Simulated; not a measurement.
# Single-point calculation, with input and output: Sr$_{8}$Y$_{2}$Zr$_{6}$O$_{24}$ (part 1 of 2)

System: Sr$_{8}$Y$_{2}$Zr$_{6}$O$_{24}$ (defect cell, 40 atoms in the cell).
Method: DFT, r2SCAN, PAW, plane waves.

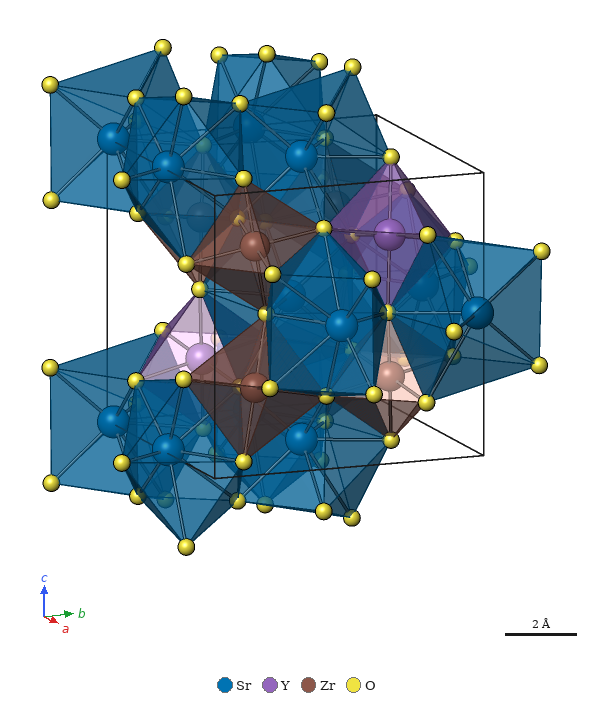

Figure 1. The structure as given in the input (polyhedral view of the cell of the calculation, seen slightly off an axis; polyhedra are completed across the faces of the cell).

## Input file
```yaml
crystal:
  lattice:
    - [8.260000, 0.000000, 0.000000]
    - [0.000000, 8.260000, 0.000000]
    - [0.000000, 0.000000, 8.260000]
  atoms:
    - { symbol: Sr, position: [0.024281, 0.012956, 0.000281] }
    - { symbol: Sr, position: [0.975918, 0.986706, 0.500605] }
    - { symbol: Sr, position: [0.013651, 0.522225, 0.999871] }
    - { symbol: Sr, position: [0.986314, 0.477972, 0.499034] }
    - { symbol: Sr, position: [0.512946, 0.021909, 0.000786] }
    - { symbol: Sr, position: [0.486072, 0.977849, 0.500417] }
    - { symbol: Sr, position: [0.523241, 0.513222, 0.000088] }
    - { symbol: Sr, position: [0.476330, 0.487682, 0.498796] }
    - { symbol: Y, position: [0.249840, 0.250013, 0.250020], spin: 0.143 }
    - { symbol: Y, position: [0.749689, 0.749873, 0.749887], spin: 0.143 }
    - { symbol: Zr, position: [0.250232, 0.250250, 0.749841] }
    - { symbol: Zr, position: [0.249902, 0.750073, 0.249680] }
    - { symbol: Zr, position: [0.249670, 0.750183, 0.749680] }
    - { symbol: Zr, position: [0.749975, 0.250075, 0.249939] }
    - { symbol: Zr, position: [0.749815, 0.249839, 0.750275] }
    - { symbol: Zr, position: [0.749909, 0.750151, 0.249627] }
    - { symbol: O, position: [0.190115, 0.280109, 0.989939], spin: 0.143 }
    - { symbol: O, position: [0.309762, 0.220639, 0.509797], spin: 0.143 }
    - { symbol: O, position: [0.280301, 0.697281, 0.999859] }
    - { symbol: O, position: [0.218963, 0.802840, 0.499147] }
    - { symbol: O, position: [0.780626, 0.195824, 0.999453] }
    - { symbol: O, position: [0.719378, 0.303626, 0.500572] }
    - { symbol: O, position: [0.689015, 0.779472, 0.009567], spin: 0.143 }
    - { symbol: O, position: [0.808855, 0.719725, 0.489769], spin: 0.143 }
    - { symbol: O, position: [0.990176, 0.210190, 0.299708], spin: 0.143 }
    - { symbol: O, position: [0.000581, 0.215403, 0.704484] }
    - { symbol: O, position: [0.999407, 0.787874, 0.204504] }
    - { symbol: O, position: [0.008995, 0.788333, 0.798770], spin: 0.143 }
    - { symbol: O, position: [0.509615, 0.290096, 0.200879], spin: 0.143 }
    - { symbol: O, position: [0.499431, 0.284967, 0.795942] }
    - { symbol: O, position: [0.499841, 0.712090, 0.294136] }
    - { symbol: O, position: [0.490399, 0.713276, 0.699045], spin: 0.143 }
    - { symbol: O, position: [0.291254, 0.990228, 0.201007], spin: 0.143 }
    - { symbol: O, position: [0.285644, 0.999836, 0.791958] }
    - { symbol: O, position: [0.207963, 0.509854, 0.298167], spin: 0.143 }
    - { symbol: O, position: [0.214327, 0.500481, 0.707132] }
    - { symbol: O, position: [0.711554, 0.999993, 0.291695] }
    - { symbol: O, position: [0.711647, 0.010021, 0.698613], spin: 0.143 }
    - { symbol: O, position: [0.788441, 0.499996, 0.208272] }
    - { symbol: O, position: [0.788630, 0.489858, 0.800968], spin: 0.143 }
  symmetry: { detect: false }
kpoints:
  mp_grid: { grid: [1, 1, 1], shift: [0.25, 0.25, 0.25] }
hamiltonian:
  xc: r2scan
magnetization:
  spin_polarized: true
scf:
  occupations: { method: fermi_dirac, width: 0.01 }
output:
  forces: true
  eigenvalues: true
  populations: true
  eigenstates: { kpoints: [[0.25, 0.25, 0.25]], e_range: [-6.0, 6.0], localisation: true }
  write_density: true
  write_potential: true
  elf: true
  volumetric_format: npy
```

Launch command:
```bash
dft run in.yaml --threads 12 --pin off --max-ram 22800MiB --runs-dir r --events-out ev --progress --plain
```

## The program's output
```
Pseudopotentials: kind: paw
Functional definition: r2SCAN
  parameter k0 = 0.174
  parameter k1 = 0.065
  parameter a1 = 4.9479
  exchange = r2scan_x(k0 = k0, k1 = k1, a1 = a1)
  correlation = r2scan_c
Crystal: 40 atoms, lattice volume = 563.560 Å³
Basis set: ecut = 500 eV, 14243 PW (Γ), exchange–correlation on 256×256×256 points (64 copies of the dense FFT grid, shifted against one another)
Bands: 201, of which v1, the nominal top of the filled ones, is band 159 counted from 1 (158 counted from 0)
Symmetry: 1 space group operations
k-points: 1
Non-local potential: Sr, projectors of the file, l = 0: 3, l = 1: 2, l = 2: 2
Non-local potential: Y, projectors of the file, l = 0: 3, l = 1: 2, l = 2: 2, l = 3: 1
Non-local potential: Zr, projectors of the file, l = 0: 3, l = 1: 2, l = 2: 2, l = 3: 2
Non-local potential: O, projectors of the file, l = 0: 2, l = 1: 2, l = 2: 1
PAW form: soft (Blöchl's): semilocal exchange-correlation on the pseudo side does not see the compensation charge
PAW frozen core: Sr, regenerated for the run's functional (the file was generated under x = pbe(κ = 0.804, μ = 0.2195149727645171), c = pbe(β = 0.06672455060314922))
PAW frozen core: Y, regenerated for the run's functional (the file was generated under x = pbe(κ = 0.804, μ = 0.2195149727645171), c = pbe(β = 0.06672455060314922))
PAW frozen core: Zr, regenerated for the run's functional (the file was generated under x = pbe(κ = 0.804, μ = 0.2195149727645171), c = pbe(β = 0.06672455060314922))
PAW frozen core: O, regenerated for the run's functional (the file was generated under x = pbe(κ = 0.804, μ = 0.2195149727645171), c = pbe(β = 0.06672455060314922))
PAW one-centre angular grid: Sr, 302 points (default); XC on 160 Gauss nodes
PAW one-centre angular grid: Y, 590 points (default); XC on 160 Gauss nodes
PAW one-centre angular grid: Zr, 590 points (default); XC on 160 Gauss nodes
PAW one-centre angular grid: O, 302 points (default); XC on 160 Gauss nodes
Initial density: superposition of atomic densities (chi_scale 0.1, normalization cell, long waves kept (reshape's long-wave potential 0.01 eV rms))
Starting moments: Σ|m| = 2.002 μB on 14 of 40 sites
Initial wavefunctions: pseudopotential atomic-orbital guess
Functional: x = r2scan, c = r2scan; τ floored in thin density (d = 2e-4 eV/Å³)
SCF iter   1: F=—  HF=-75027.660828 eV  |F-HF|=—  |Δ(HF+E_count)|=         —  Δρ=2.94e-2 (↑2.84e-2 ↓2.94e-2)  dr2=1.61e1  dr2_τ=4.43e-1  dr2_m=7.64e-2  M=2.000 μB ∫|m|=2.107 μB  β_m=1.00  ethr=3.10e-3  ⟨swp⟩=8.0  Hψ=2100  notcnv=0  defer=30
Mixer restart at iter 1: flushing history
preconditioner: auto → Resta (q_TF=auto, 2.480 Å⁻¹)  ε∞=3.9  [insulator: Δε(μ)=0.030 eV  Ē_g=14.596 eV  σ=0.010 eV  W_gap=0.64  n_scr=146 (ndim 8)  ℏωp=24.7 eV  f_vac=0.000  D(μ)=31.19/eV (n_scr^D=304)  ε∞_Penn≈3.9]
spin=Collinear: Resta preconditioning applied to the charge; magnetization (m = ρ↑ − ρ↓) channel mixes plain (no charge-response kernel on spin).
SCF iter   2: F=—  HF=-75031.677582 eV  |F-HF|=—  |Δ(HF+E_count)|=    4.02e0  Δρ=1.79e-2 (↑1.76e-2 ↓1.79e-2)  dr2=6.59e0  dr2_τ=8.12e-2  dr2_m=4.45e-3  M=2.000 μB ∫|m|=2.232 μB  β_m=1.00  ethr=3.10e-3  ⟨swp⟩=2.0  Hψ=620  notcnv=0  defer=70  κ⁻¹=1.0e0(r=1)
SCF iter   3: F=—  HF=-75041.285667 eV  |F-HF|=—  |Δ(HF+E_count)|=    9.61e0  Δρ=1.29e-2 (↑1.17e-2 ↓1.29e-2)  dr2=3.39e0  dr2_τ=3.29e-2  dr2_m=1.89e-2  M=2.000 μB ∫|m|=2.340 μB  β_m=1.00  ethr=2.07e-3  ⟨swp⟩=1.0  Hψ=402  notcnv=0  defer=70  κ⁻¹=6.5e-2(r=2)
SCF iter   4: F=—  HF=-75049.366142 eV  |F-HF|=—  |Δ(HF+E_count)|=    8.08e0  Δρ=7.61e-3 (↑6.82e-3 ↓7.61e-3)  dr2=1.36e0  dr2_τ=9.32e-3  dr2_m=7.56e-3  M=2.000 μB ∫|m|=2.431 μB  β_m=1.00  ethr=1.06e-3  ⟨swp⟩=3.0  Hψ=657  notcnv=0  defer=70  κ⁻¹=2.8e-2(r=3)
SCF iter   5: F=—  HF=-75051.197661 eV  |F-HF|=—  |Δ(HF+E_count)|=    1.83e0  Δρ=4.60e-3 (↑4.41e-3 ↓4.60e-3)  dr2=3.30e-1  dr2_τ=5.39e-3  dr2_m=1.11e-2  M=2.000 μB ∫|m|=2.496 μB  β_m=1.00  ethr=4.27e-4  ⟨swp⟩=3.0  Hψ=719  notcnv=0  defer=70  κ⁻¹=7.5e-3(r=4)
SCF iter   6: F=—  HF=-75051.196357 eV  |F-HF|=—  |Δ(HF+E_count)|=   1.30e-3  Δρ=2.56e-3 (↑2.28e-3 ↓2.56e-3)  dr2=1.08e-1  dr2_τ=2.32e-3  dr2_m=4.71e-3  M=2.000 μB ∫|m|=2.471 μB  β_m=1.00  ethr=1.04e-4  ⟨swp⟩=2.0  Hψ=589  notcnv=0  defer=70  κ⁻¹=6.9e-3(r=5)
SCF iter   7: F=—  HF=-75051.194795 eV  |F-HF|=—  |Δ(HF+E_count)|=         —  Δρ=1.23e-3 (↑1.23e-3 ↓1.17e-3)  dr2=1.89e-2  dr2_τ=4.26e-4  dr2_m=2.39e-3  M=2.000 μB ∫|m|=2.456 μB  β_m=1.00  ethr=3.39e-5  ⟨swp⟩=2.5  Hψ=543  notcnv=0  defer=70
Mixer restart at iter 7: flushing history
SCF iter   8: F=—  HF=-75051.206132 eV  |F-HF|=—  |Δ(HF+E_count)|=   1.13e-2  Δρ=8.89e-4 (↑7.36e-4 ↓8.89e-4)  dr2=1.10e-2  dr2_τ=1.95e-4  dr2_m=4.39e-4  M=2.000 μB ∫|m|=2.460 μB  β_m=1.00  ethr=5.93e-6  ⟨swp⟩=1.5  Hψ=406  notcnv=0  defer=70  κ⁻¹=1.0e0(r=1)
SCF iter   9: F=—  HF=-75051.217352 eV  |F-HF|=—  |Δ(HF+E_count)|=   1.12e-2  Δρ=5.94e-4 (↑4.06e-4 ↓5.94e-4)  dr2=4.09e-3  dr2_τ=6.39e-5  dr2_m=1.71e-4  M=2.000 μB ∫|m|=2.462 μB  β_m=1.00  ethr=3.46e-6  ⟨swp⟩=2.0  Hψ=593  notcnv=0  defer=70  κ⁻¹=1.0e-1(r=2)
SCF iter  10: F=—  HF=-75051.221721 eV  |F-HF|=—  |Δ(HF+E_count)|=   4.37e-3  Δρ=3.65e-4 (↑2.68e-4 ↓3.65e-4)  dr2=1.78e-3  dr2_τ=1.75e-5  dr2_m=3.80e-5  M=2.000 μB ∫|m|=2.460 μB  β_m=1.00  ethr=1.29e-6  ⟨swp⟩=2.0  Hψ=577  notcnv=0  defer=70  κ⁻¹=2.1e-2(r=3)
SCF iter  11: F=—  HF=-75051.222651 eV  |F-HF|=—  |Δ(HF+E_count)|=   9.30e-4  Δρ=1.53e-4 (↑1.49e-4 ↓1.53e-4)  dr2=4.13e-4  dr2_τ=4.73e-6  dr2_m=5.71e-6  M=2.000 μB ∫|m|=2.459 μB  β_m=1.00  ethr=5.59e-7  ⟨swp⟩=2.0  Hψ=580  notcnv=0  defer=70  κ⁻¹=5.4e-3(r=4)
SCF iter  12: F=—  HF=-75051.222728 eV  |F-HF|=—  |Δ(HF+E_count)|=   7.72e-5  Δρ=1.13e-4 (↑6.42e-5 ↓1.13e-4)  dr2=1.08e-4  dr2_τ=2.56e-6  dr2_m=1.33e-5  M=2.000 μB ∫|m|=2.459 μB  β_m=1.00  ethr=1.30e-7  ⟨swp⟩=2.0  Hψ=535  notcnv=0  defer=70  κ⁻¹=2.2e-3(r=5)
SCF iter  13: F=—  HF=-75051.222786 eV  |F-HF|=—  |Δ(HF+E_count)|=   5.75e-5  Δρ=7.89e-5 (↑3.99e-5 ↓7.89e-5)  dr2=5.65e-5  dr2_τ=9.91e-7  dr2_m=5.66e-6  M=2.000 μB ∫|m|=2.459 μB  β_m=1.00  ethr=3.41e-8  ⟨swp⟩=2.0  Hψ=584  notcnv=0  defer=70  κ⁻¹=1.4e-3(r=6)
SCF iter  14: F=—  HF=-75051.222825 eV  |F-HF|=—  |Δ(HF+E_count)|=   3.92e-5  Δρ=4.98e-5 (↑2.66e-5 ↓4.98e-5)  dr2=2.36e-5  dr2_τ=3.40e-7  dr2_m=1.79e-6  M=2.000 μB ∫|m|=2.459 μB  β_m=1.00  ethr=1.78e-8  ⟨swp⟩=2.0  Hψ=592  notcnv=0  defer=70  κ⁻¹=2.0e-4(r=7)
SCF iter  15: F=—  HF=-75051.222837 eV  |F-HF|=—  |Δ(HF+E_count)|=   1.16e-5  Δρ=3.04e-5 (↑1.88e-5 ↓3.04e-5)  dr2=1.01e-5  dr2_τ=9.89e-8  dr2_m=5.92e-7  M=2.000 μB ∫|m|=2.459 μB  β_m=1.00  ethr=7.42e-9  ⟨swp⟩=2.0  Hψ=591  notcnv=0  defer=70  κ⁻¹=8.1e-5(r=8)
SCF iter  16: F=—  HF=-75051.222840 eV  |F-HF|=—  |Δ(HF+E_count)|=   3.35e-6  Δρ=1.21e-5 (↑1.06e-5 ↓1.21e-5)  dr2=2.13e-6  dr2_τ=2.99e-8  dr2_m=7.06e-8  M=2.000 μB ∫|m|=2.459 μB  β_m=1.00  ethr=3.18e-9  ⟨swp⟩=2.0  Hψ=629  notcnv=0  defer=70  κ⁻¹=5.5e-5(r=8)
SCF iter  17: F=—  HF=-75051.222841 eV  |F-HF|=—  |Δ(HF+E_count)|=   3.07e-7  Δρ=6.44e-6 (↑5.29e-6 ↓6.44e-6)  dr2=5.53e-7  dr2_τ=9.07e-9  dr2_m=2.06e-8  M=2.000 μB ∫|m|=2.459 μB  β_m=1.00  ethr=6.71e-10  ⟨swp⟩=2.0  Hψ=591  notcnv=0  defer=70  κ⁻¹=4.5e-5(r=8)
SCF iter  18: F=—  HF=-75051.222841 eV  |F-HF|=—  |Δ(HF+E_count)|=   3.35e-7  Δρ=3.56e-6 (↑2.33e-6 ↓3.56e-6)  dr2=1.27e-7  dr2_τ=2.60e-9  dr2_m=8.88e-9  M=2.000 μB ∫|m|=2.459 μB  β_m=1.00  ethr=1.74e-10  ⟨swp⟩=2.0  Hψ=592  notcnv=0  defer=70  κ⁻¹=3.1e-5(r=8)
SCF iter  19: F=—  HF=-75051.222841 eV  |F-HF|=—  |Δ(HF+E_count)|=   1.34e-7  Δρ=1.74e-6 (↑1.33e-6 ↓1.74e-6)  dr2=3.27e-8  dr2_τ=5.76e-10  dr2_m=1.51e-9  M=2.000 μB ∫|m|=2.459 μB  β_m=1.00  ethr=3.98e-11  ⟨swp⟩=2.0  Hψ=629  notcnv=0  defer=70  κ⁻¹=3.0e-5(r=8)
SCF iter  20: F=—  HF=-75051.222841 eV  |F-HF|=—  |Δ(HF+E_count)|=   5.13e-8  Δρ=1.63e-6 (↑7.85e-7 ↓1.63e-6)  dr2=2.66e-8  dr2_τ=3.80e-10  dr2_m=1.91e-9  M=2.000 μB ∫|m|=2.459 μB  β_m=1.00  ethr=1.03e-11  ⟨swp⟩=18.0  Hψ=3712  notcnv=0  κ⁻¹=4.0e-5(r=8)
SCF iter  21: F=—  HF=-75051.222841 eV  |F-HF|=—  |Δ(HF+E_count)|=   1.92e-9  Δρ=1.16e-6 (↑4.07e-7 ↓1.16e-6)  dr2=1.34e-8  dr2_τ=2.07e-10  dr2_m=1.28e-9  M=2.000 μB ∫|m|=2.459 μB  β_m=1.00  ethr=8.35e-12  ⟨swp⟩=8.0  Hψ=2071  notcnv=0  κ⁻¹=1.9e-5(r=8)
SCF iter  22: F=-75051.222841 eV  HF=-75051.222841 eV  |F-HF|=2.10e-9  |Δ(HF+E_count)|=    0.00e0  Δρ=5.23e-7 (↑1.90e-7 ↓5.23e-7)  dr2=3.00e-9  dr2_τ=4.51e-11  dr2_m=2.85e-10  M=2.000 μB ∫|m|=2.459 μB  ethr=4.20e-12  ⟨swp⟩=7.0  Hψ=2006  notcnv=0
SCF 1 converged in 22 iterations: F = -75051.222841 eV  dr2 = 3.00e-9
  greatest PAW one-centre occupation: 0.997 electrons in one spin orbital (limit 2), on the Y atom at site 9 (counted from 0), in its partial waves of l = 0
```

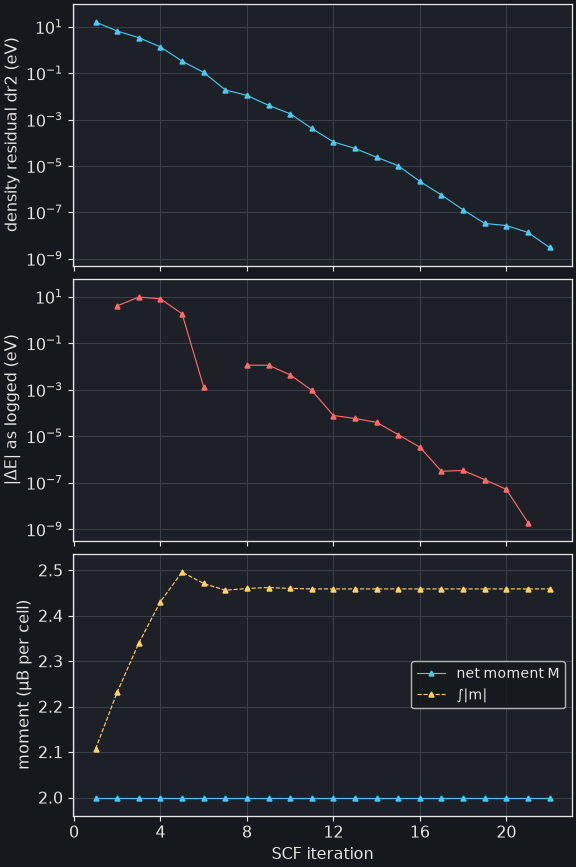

Figure 2. Convergence of the self-consistent field: density residual dr2, size of the energy change and magnetic moment against the SCF iteration. The residual falls at every step. The net moment stays at 2.0 μB per cell.
